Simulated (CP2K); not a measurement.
# Fluorocyclopropane: bond lengths and angles

Fluorocyclopropane (C₃H₅F), its geometry optimised with PBE in CP2K. Hydrogen atoms carry no label.

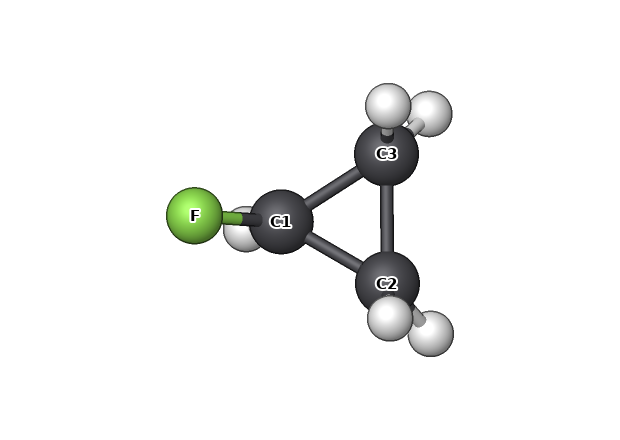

The atoms other than hydrogen don't lie in one plane. Among the bonds without hydrogen the shortest is an F–C bond with 1.397 Å, the longest a C–C bond with 1.527 Å.

| bond | length (Å) |
| --- | --- |
| F–C1 | 1.397 |
| C1–C2 | 1.495 |
| C1–C3 | 1.496 |
| C2–C3 | 1.527 |

| angle | degrees |
| --- | --- |
| F–C1–C2 | 117.4 |
| F–C1–C3 | 117.2 |
| C2–C1–C3 | 61.4 |
| C1–C2–C3 | 59.3 |
| C1–C3–C2 | 59.3 |

Measured cost: 71 s on 2 threads of Arm Neoverse V1, shared host (CP2K, relaxation, PBE, C3H5F, 9 atoms, basis TZV2P-MOLOPT).
